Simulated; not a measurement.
# Electron bands of 1T-PtSeTe monolayer

1T-PtSeTe monolayer, a = 3.846 Å in the plane. These bands were taken from a PBE calculation by the program (a plane-wave cutoff of 420 eV and 12 × 12 × 1 k-points). Zero is the top of the valence band.

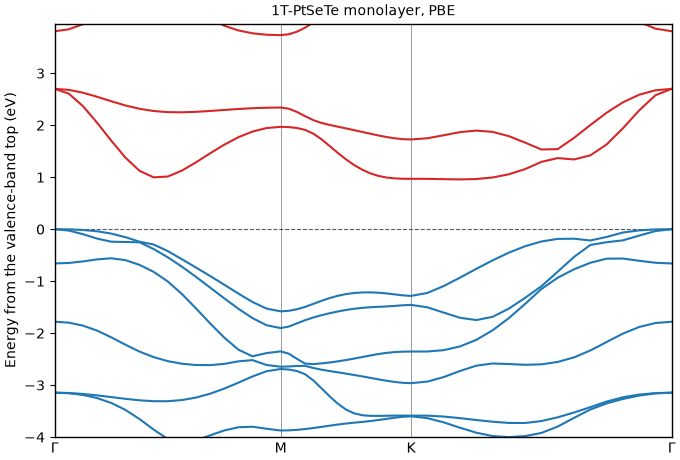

## Questions

1. Where on the path does the valence band peak?
2. Where is the bottom of the conduction band?
3. Is the gap on this path direct, and how large is it?

## Answers

1. At Γ.
2. Between K and Γ (about 19 % of the way from K).
3. Indirect, 0.96 eV; the smallest vertical gap is 1.29 eV.

PBE as a rule gives too small a gap, so the measured one is probably larger. Spin–orbit coupling is left out.

The run (SCF, bands and DOS, PBE-D3(BJ), TePtSe, 3 atoms, k-mesh 12×12×1, cutoff 420 eV) took 50 s on 2 threads of Arm Neoverse N1, shared host.
